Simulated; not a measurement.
# Geometry relaxation of Eu2Zn2C (part 1 of 4)

Eu2Zn2C (slab, 5 atoms in the cell), computed with DFT PBE, scalar-relativistic, plane waves, PAW, spin-polarised.

The input holds or restrains some coordinates. Forces given for the steps count only the free coordinates. It belongs to a series of runs on one base structure; here: C over the place (0/4, 1/4) of the surface cell, its height relaxed. Figures and captions count atoms from 1; the log counts them from 0 in places.

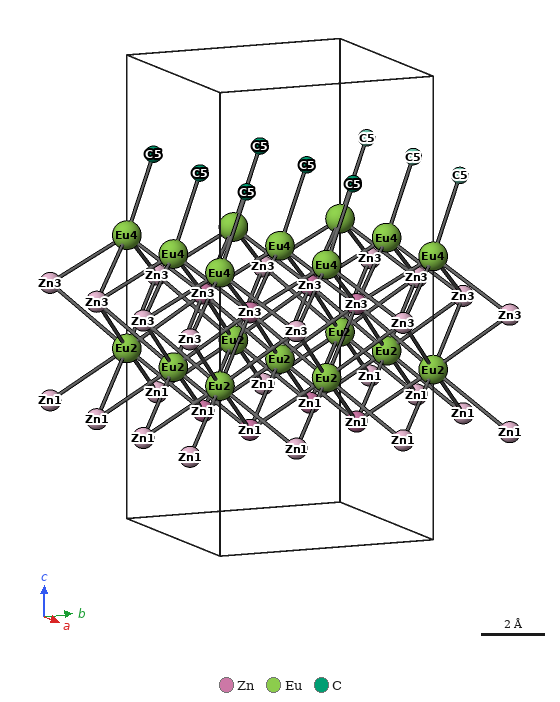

Figure 1. The structure as given in the input (ball-and-stick view of the 2 × 2 repeat of the cell, with the vacuum cut short, seen slightly off an axis; neighbours outside the cell are drawn fainter; atoms are numbered from 1 in the order of the input). An atom can appear more than once, as a periodic image. Near neighbours in the periodic cell (some may lie outside the picture): Zn has 4 Eu at 3.24 Å; Eu has 8 Zn at 3.24 to 3.30 Å; Zn has 8 Eu at 3.16 to 3.30 Å; Eu has 1 C at 2.74 Å and 4 Zn at 3.16 Å; C has 1 Eu at 2.74 Å.

### Input file
```yaml
crystal:
  lattice:
    - [3.7430777905, 0.0, 0.0]
    - [0.0, 3.7430777905, 0.0]
    - [0.0, 0.0, 24.6146166857]
  atoms:
    - { symbol: Zn, position: [0.5, 0.5, 0.3453232731] }
    - { symbol: Eu, position: [0.0, 0.0, 0.4213569127], spin: 7.52 }
    - { symbol: Zn, position: [0.5, 0.5, 0.5013486028] }
    - { symbol: Eu, position: [0.0, 0.0, 0.5716973063], spin: 7.55 }
    - { symbol: C, position: [0.0, 0.25, 0.6765130763], spin: 2.0 }
basis:
  ecutwfc: 420
kpoints:
  mp_grid: { grid: [8, 8, 1] }
hamiltonian:
  xc: pbe
scf:
  occupations: { method: gaussian, width: 0.1 }
  lower_state_search: "off"
output:
  forces: true
  eigenvalues: true
  populations: true
  write_density: true
  write_potential: true
  elf: true
  volumetric_format: npy
magnetization:
  spin_polarized: true
relax:
  adjacent_minimum: "off"
  f_tol: 0.02
  max_steps: 25
  constraints: [{ sites: [0, 1, 2, 3] }, { site: 4, fix: xy }]
efield:
  axis: 3
  dipole_correction: true
  ramp_width: 0.04
```

Run as:
```bash
dft run input.yaml --threads 4 --pin off --max-ram 10240MiB --backend cpu --events-out ev --progress --plain --runs-dir out
```

### Output
```
Eu: projections on atomic orbitals take those of the free atom [Kr 4d10] 4f7 5s2 5p6 5d0 6s2, of charge +0.00 (hamiltonian.pseudopotentials.projection_atoms); the dataset's partial waves leave at most 1.0e-3 of an orbital's norm unspanned inside its sphere
Engine: dft, aarch64-unknown-linux-gnu
Pseudopotentials: kind: paw
Pseudopotential: Zn, paw, valence charge 12, recommended cutoff 420 eV (normal), Zn.paw
Pseudopotential: Eu, paw, valence charge 17, recommended cutoff 420 eV (normal), Eu.paw
Pseudopotential: C, paw, valence charge 4, recommended cutoff 420 eV (normal), C.paw
Functional definition: PBE
  parameter kappa = 0.804
  parameter beta = 0.06672455060314922
  exchange = pbe_x(kappa = kappa, mu = beta*pi^2/3)
  correlation = pbe_c(beta = beta)
Crystal: 5 atoms, lattice volume = 344.866 Å³
Basis set: ecut = 420 eV, 6691 PW (Γ), exchange–correlation on 54×54×360 points (8 copies of the dense FFT grid, shifted against one another)
Bands: 48, of which v1, the nominal top of the filled ones, is band 31 counted from 1 (30 counted from 0)
Symmetry: 2 space group operations
k-points: 25 of 64 (time reversal used)
Non-local potential: Zn, projectors of the file, l = 0: 2, l = 1: 2, l = 2: 3, l = 3: 1
Non-local potential: Eu, projectors of the file, l = 0: 3, l = 1: 2, l = 2: 2, l = 3: 3
Non-local potential: C, projectors of the file, l = 0: 2, l = 1: 2, l = 2: 1
PAW form: soft (Blöchl's): semilocal exchange-correlation on the pseudo side does not see the compensation charge
PAW one-centre angular grid: Zn, 590 points (default); XC on 64 Gauss nodes
PAW one-centre angular grid: Eu, 590 points (default); XC on 64 Gauss nodes
PAW one-centre angular grid: C, 110 points (default); XC on 64 Gauss nodes
Initial density: superposition of atomic densities (neutral atoms: chi_scale 0, normalization atom)
Starting moments: Σ|m| = 17.07 μB on 3 of 5 sites
Initial wavefunctions: pseudopotential atomic-orbital guess
Functional: x = pbe(κ = 0.804, μ = 0.2195149727645171), c = pbe(β = 0.06672455060314922)
```

Run time: the PBE relaxation behind this (5 atoms in its input) took 3.3 min of wall time on 4 threads of Arm Neoverse V1, with a peak memory of 1.1 GiB. The host was shared with other jobs. The program was a development build.
